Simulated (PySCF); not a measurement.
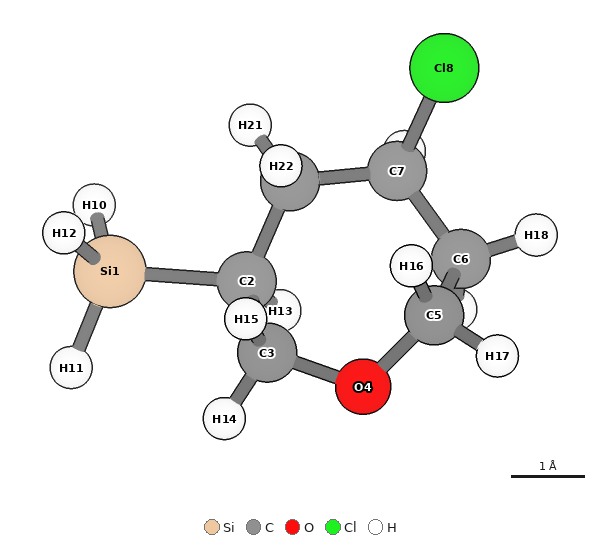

Figure 1. The structure as given in the input (ball-and-stick view, seen at a tilt; atoms are numbered from 1 in the order of the input). Bond lengths as drawn: C–C 1.53 Å, C–Cl 1.80 Å, C–H 1.09 to 1.10 Å, C–O 1.41 Å, C–Si 1.91 Å and H–Si 1.46 Å.

**NMR shielding calculation, with input and output: C6H13ClOSi**

The run: NMR shielding calculation of C6H13ClOSi, SMILES [SiH3][C@@H]1COCC[C@H](Cl)C1. Method and program: GIAO PBE0/pcSseg-1 NMR shielding, non-relativistic, IEF-PCM acetone (PySCF 2.14.0).

The geometry comes from this level: GFN2-xTB. Figures and captions count atoms from 1; the log counts them from 0 in places.

**Input**
```
{"job": {"xc": "PBE0", "basis": "pcSseg-1", "solvent": "acetone", "kind": "nmr", "pop": false}, "charge": 0, "multiplicity": 1}
Si     2.828319     0.396848    -0.165586
C      0.996690    -0.002430     0.212225
C      0.636905    -1.380067    -0.352541
O     -0.547042    -1.957309     0.143830
C     -1.730040    -1.239884    -0.118067
C     -1.916300    -0.052087     0.832219
C     -1.250827     1.243813     0.376278
Cl    -2.374647     2.124091    -0.723002
C      0.083122     1.089479    -0.355143
H      3.133673     1.701065     0.424063
H      3.676084    -0.641997     0.416959
H      3.024089     0.452417    -1.614598
H      0.871375    -0.042849     1.298506
H      1.410781    -2.106763    -0.090971
H      0.586011    -1.313718    -1.451362
H     -1.769151    -0.911522    -1.165178
H     -2.533027    -1.962931     0.048513
H     -2.981361     0.135360     0.976475
H     -1.500042    -0.342233     1.799964
H     -1.133913     1.904392     1.240383
H      0.586235     2.059388    -0.326261
H     -0.107344     0.866324    -1.407556
```

The first line tells a small driver script what to run in PySCF; the rest is the geometry in Å.

Run as:
```bash
OMP_NUM_THREADS=1 python <driver script> task.json out
```

**The program's output**
```
coarse grid: 18912 points
cycle   1  E = -1060.5286504162  dE =  9.781e-01  |g| = 5.779e-01  |ddm| = 4.142e+00
cycle   2  E = -1060.4897322124  dE =  3.892e-02  |g| = 7.593e-01  |ddm| = 1.141e+00
cycle   3  E = -1060.5954697100  dE = -1.057e-01  |g| = 8.176e-02  |ddm| = 7.093e-01
cycle   4  E = -1060.5965190857  dE = -1.049e-03  |g| = 3.347e-02  |ddm| = 8.335e-02
cycle   5  E = -1060.5967464994  dE = -2.274e-04  |g| = 8.363e-03  |ddm| = 3.248e-02
cycle   6  E = -1060.5967614158  dE = -1.492e-05  |g| = 2.181e-03  |ddm| = 9.594e-03
cycle   7  E = -1060.5967623880  dE = -9.722e-07  |g| = 4.255e-04  |ddm| = 2.403e-03
final grid: 171968 points
cycle   8  E = -1060.6632543546  dE = -9.986e-05  |g| = 1.200e-02  |ddm| = 5.227e-02
cycle   9  E = -1060.6632282923  dE =  2.606e-05  |g| = 1.670e-02  |ddm| = 2.140e-02
cycle  10  E = -1060.6632837569  dE = -5.546e-05  |g| = 1.469e-03  |ddm| = 1.261e-02
cycle  11  E = -1060.6632841218  dE = -3.649e-07  |g| = 3.730e-04  |ddm| = 1.582e-03
cycle  12  E = -1060.6632841501  dE = -2.830e-08  |g| = 1.031e-04  |ddm| = 4.435e-04
cycle  13  E = -1060.6632841522  dE = -2.099e-09  |g| = 3.237e-05  |ddm| = 1.349e-04
cycle  14  E = -1060.6632841524  dE = -2.315e-10  |g| = 5.956e-06  |ddm| = 3.216e-05
```

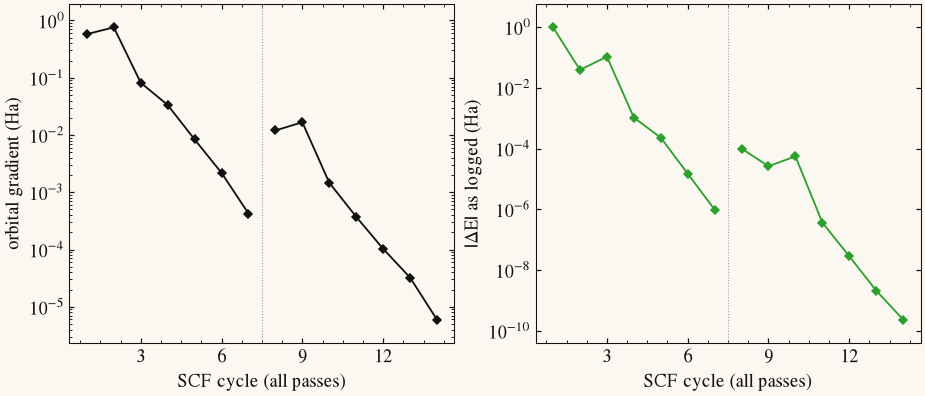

Figure 2. Convergence of the self-consistent field: orbital gradient and size of the energy change against the SCF cycle. The dotted line marks the change from a coarse to the final integration grid. The first 7 cycles use a coarse grid, the final grid takes over at cycle 8, and the field converges after 14 cycles in all.

```
converged SCF energy = -1060.6632841524

GIAO shielding tensors (ppm)
atom      isotropic    diamagn.    paramagn.     s11        s22        s33       span
  0 Si     414.672     879.957    -465.285    372.154    403.280    468.582     96.428
  1 C      161.148     252.443     -91.295    153.282    161.857    168.305     15.023
  2 C      107.117     243.319    -136.202     80.202     99.258    141.889     61.687
  3 O      266.363     396.417    -130.054    222.471    284.271    292.347     69.876
  4 C      118.991     244.554    -125.563     88.041    101.079    167.853     79.812
  5 C      140.788     248.062    -107.274    127.097    137.408    157.858     30.760
  6 C      120.443     243.814    -123.371     87.027    118.803    155.498     68.471
  7 Cl     764.875    1146.889    -382.015    510.452    719.162   1065.010    554.558
  8 C      142.389     248.853    -106.464    114.330    138.790    174.048     59.719
  9 H       28.014      29.032      -1.018     24.260     26.355     33.428      9.168
 10 H       27.991      28.813      -0.822     24.077     25.853     34.044      9.967
 11 H       28.156      28.879      -0.722     24.730     26.709     33.030      8.300
 12 H       30.283      32.903      -2.621     26.235     30.578     34.035      7.800
 13 H       27.444      30.151      -2.708     21.165     29.123     32.042     10.877
 14 H       28.148      30.532      -2.384     23.007     28.956     32.481      9.474
 15 H       27.795      29.336      -1.541     23.574     28.907     30.905      7.331
 16 H       27.593      28.008      -0.414     21.562     27.438     33.781     12.220
 17 H       29.489      29.894      -0.405     23.989     29.557     34.920     10.931
 18 H       29.102      30.509      -1.407     26.232     27.195     33.879      7.648
 19 H       27.079      29.771      -2.692     23.152     26.493     31.592      8.441
 20 H       29.148      31.975      -2.827     22.807     31.475     33.161     10.354
 21 H       29.729      31.794      -2.065     26.316     30.954     31.918      5.602
```

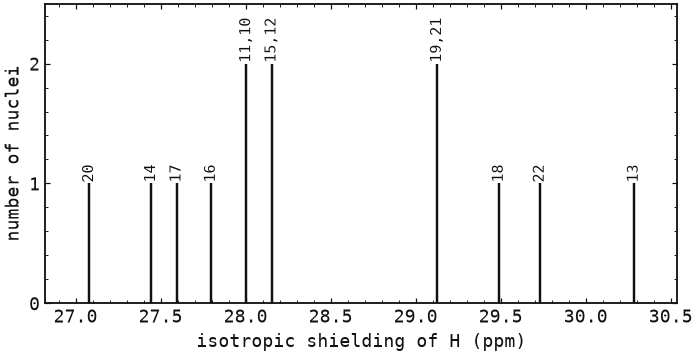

Figure 3. Isotropic shieldings of the hydrogen nuclei in this fixed geometry, labelled by atom number; shielding grows to the right, so chemical shift grows to the left. The least shielded is H20 (27.1 ppm), the most shielded H13 (30.3 ppm).

**Results in brief**

| quantity | value |
| --- | --- |
| outcome | converged |
| total energy | −1060.663284 hartree |
| HOMO | −7.27 eV |
| LUMO | 0.64 eV |
| dipole moment | 1.74 D |
| isotropic shielding, Si | 414.7 ppm |
| isotropic shielding, C | 107.1 to 161.1 ppm |
| isotropic shielding, O | 266.4 ppm |
| isotropic shielding, Cl | 764.9 ppm |
| isotropic shielding, H | 27.1 to 30.3 ppm |
| hardware | 1 CPU thread, shared host |
| wall time | 39 s |
| peak memory | 1.3 GiB |

Hardware: one thread of Arm Neoverse V2. The machine was shared with other jobs.
